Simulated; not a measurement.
# Layer-resolved density of states of Se/Cr(100)

The density of states of Se/Cr(100), projected onto the atoms of each layer (PBE, 5 × 5 k-points in the plane). Symbols along the top name the layers, the dashed line is the Fermi level. The brightest or darkest 1 % of values share one colour.

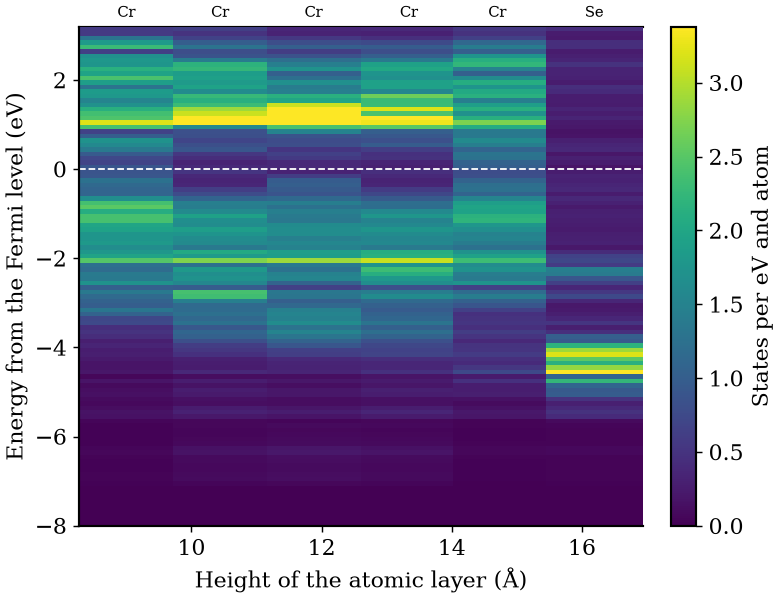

The filled Se states in this window gather around −4.4 eV: 60 % of them lie within 0.75 eV of it. Within 1 eV of the Fermi level the Cr layers at 9.0 and 14.7 Å have the most states, 1.35 per eV and atom, and the Se layer at 16.2 Å (one atom a cell, where full layers have four) the fewest, 0.28. There is one Se atom to 33.2 Å² of surface. Se sits on the upper face alone, in hollows; whether it would rather sit elsewhere isn't told here. The lower face is bare. Only some of the empty bands were computed, so the map stops below the last of them and may lack states near its top.

Measured cost: 11 min on 4 threads of Arm Neoverse V1, shared host (relaxation of atoms and DOS, PBE, spin-polarised, Cr20Se, 21 atoms, k-mesh 5×5×1, cutoff 420 eV).
